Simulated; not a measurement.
```yaml
atoms:
  - { symbol: Sn, position_ang: [-0.7451, -0.0728, 0.2193] }
  - { symbol: F, position_ang: [0.3625, 0.5003, 1.7287] }
  - { symbol: N, position_ang: [0.9945, -0.3551, -0.7738] }
  - { symbol: H, position_ang: [1.5873, 0.0417, -0.0385] }
  - { symbol: H, position_ang: [-1.8061, 1.1992, -0.2299] }
  - { symbol: H, position_ang: [-1.5211, -1.5094, 0.7114] }
  - { symbol: H, position_ang: [1.1278, 0.1961, -1.6173] }
```

Core potentials replace the inner electrons of Sn; not at a stationary point (largest force 0.6 eV/Å).

Method: RKS r2SCAN/def2-mTZVP.

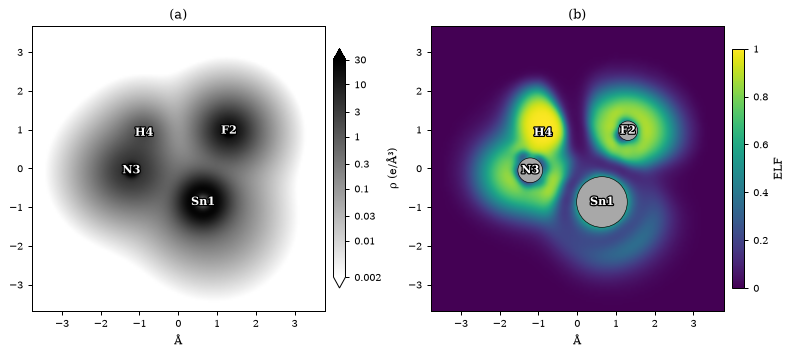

FH$_{4}$NSn. (a) electron density; (b) electron localisation function on the plane of atoms F2, Sn1 and N3. Grey discs cover the atomic cores in the ELF map.

**What does the map show?**

The section cuts through Sn, F, N and H sites.
Sn–F (1.96 Å): ρ at the midpoint is about 0.74 e/Å³; the ELF peaks at about 0.80 in the valence shell of F, 0.5 Å from its nucleus, and drops to about 0.15 between the two atoms.
Sn–N (2.02 Å): the density is about 0.79 e/Å³ at the midpoint; the ELF peaks at about 0.85 in the valence shell of N, 0.7 Å from its nucleus, and drops to about 0.15 between the two atoms.
N–H (1.02 Å): the density is about 2.8 e/Å³ at the midpoint; the ELF climbs to about 1 towards the hydrogen, as it does in any bond to H; a covalent bond by its length.
The ELF also peaks beside F2, away from the bonds: lone-pair regions.

Run time: the r2SCAN/def2-mTZVP relaxation behind this (7 atoms in its input) took 15 s (wall time) on 2 threads of Arm Neoverse V2, with a peak memory of 0.17 GiB. Launch command: `dft run input.yaml --threads 2 --pin off --max-ram 3072MiB --backend cpu --events-out ev --progress --plain --runs-dir out`. The host was shared with other jobs. The program was a development build.
